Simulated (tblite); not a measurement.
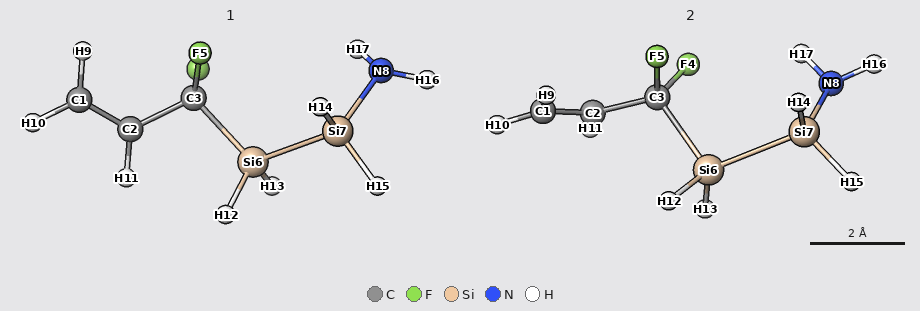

Two geometries of C3H9F2NSi2, drawn at one scale. One is the start of a relaxation, the other its converged end. Style: ball-and-stick. Shown face on.

All numbers below come from tblite, GFN2-xTB geometry optimisation, gas phase. 

Which of the two is the end point?

Answer. Structure 2 is the relaxed one. The largest move after the best rigid fit is that of H11, 1.56 Å. Largest moves by element: H 1.56 Å, F 0.74 Å, N 0.55 Å, C 0.54 Å, Si 0.46 Å. Some distances before and after: C3–Si6 1.866 → 1.958 Å, Si6–Si7 2.236 → 2.313 Å, Si7–N8 1.787 → 1.718 Å, C1–H10 1.104 → 1.076 Å. Bond angles that change, for instance: Si7–Si6–H13 109.6° → 120.2°, Si7–Si6–H12 106.4° → 116.9°, C3–Si6–H13 111.9° → 102.4°. Among other motions, groups turn about C2–C3 by about 55°, C3–Si6 by about 35°. The energy falls by 66.8 kJ/mol in 169 geometry steps.

Cost: the GFN2-xTB geometry optimisation behind this (17 atoms in its input) took 2.3 s of wall time on one thread of Arm Neoverse N1, with a peak memory of 0.18 GiB. The host was shared with other jobs.
